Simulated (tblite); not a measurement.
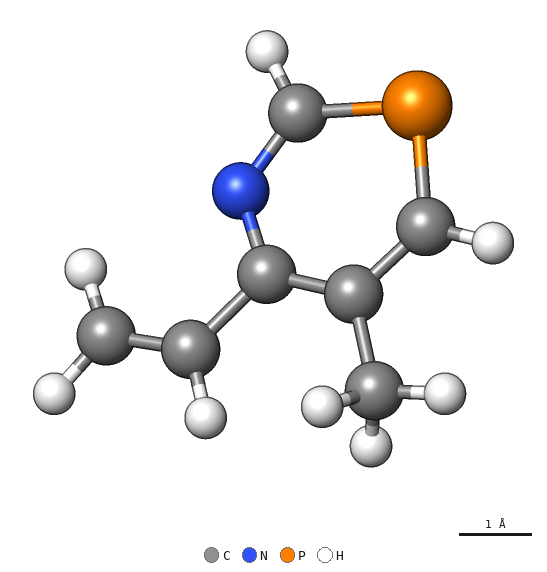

Starting structure of C₇H₈NP. The picture is a ball-and-stick view, seen at a tilt.

Method: GFN2-xTB geometry optimisation, gas phase (tblite 0.8.0).

```xyz
17

C    -0.7283    2.6500   -0.5457
C    -0.8899    1.3293   -0.4348
C     0.1921    0.3835    0.0079
N     1.3672    1.0161    0.2683
C     2.4808    0.3642    0.6911
P     2.6276   -1.4263    0.9457
C     0.9225   -1.8977    0.4997
C    -0.0611   -0.9950    0.1058
C    -1.4191   -1.5834   -0.2252
H     0.2013    3.1463   -0.3239
H    -1.5668    3.2756   -0.8667
H    -1.8609    0.9039   -0.6580
H     3.3381    1.0045    0.8688
H     0.7102   -2.9639    0.5679
H    -2.1911   -1.1562    0.4413
H    -1.6876   -1.3740   -1.2574
H    -1.4420   -2.6649   -0.0947
```

What does the optimiser find from here?

C5 moves most after the best rigid fit: 0.095 Å. By element the largest moves are C 0.095 Å, H 0.089 Å, P 0.070 Å, N 0.048 Å. Near-neighbour distances that change, for instance: P6–C7 1.824 → 1.737 Å, C5–P6 1.814 → 1.747 Å, N4–C5 1.358 → 1.302 Å, C2–C3 1.504 → 1.459 Å. Among the angles between lasting bonds that change: N4–C3–C8 126.8° → 123.5°, C8–C7–H14 121.0° → 117.8°, N4–C5–P6 125.7° → 128.2°. The energy falls by 34.8 kJ/mol in 30 geometry steps.

The structure at the end:

```xyz
17

C    -0.7152    2.6264   -0.5354
C    -0.8911    1.3133   -0.4260
C     0.1670    0.4029   -0.0007
N     1.3341    0.9821    0.2731
C     2.3938    0.3353    0.6643
P     2.5760   -1.3829    0.9253
C     0.9536   -1.8393    0.5049
C    -0.0565   -0.9867    0.1044
C    -1.4014   -1.5710   -0.2174
H     0.2374    3.0720   -0.3073
H    -1.5093    3.2807   -0.8520
H    -1.8503    0.8757   -0.6568
H     3.2623    0.9631    0.8453
H     0.7261   -2.8988    0.5671
H    -2.1685   -1.1506    0.4317
H    -1.6746   -1.3602   -1.2507
H    -1.3905   -2.6499   -0.0798
```

After the run, drawn alike:

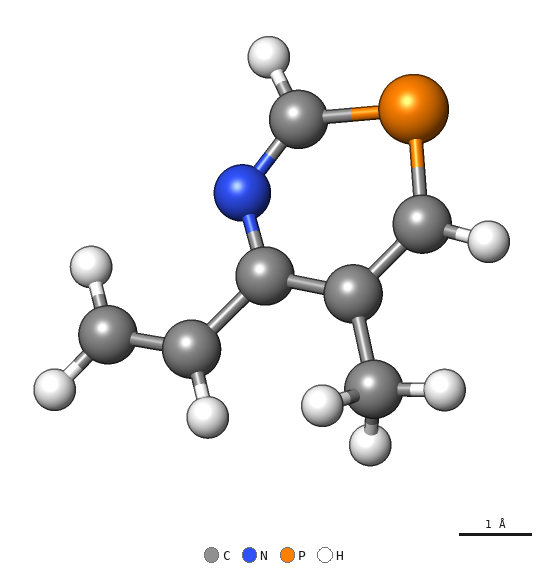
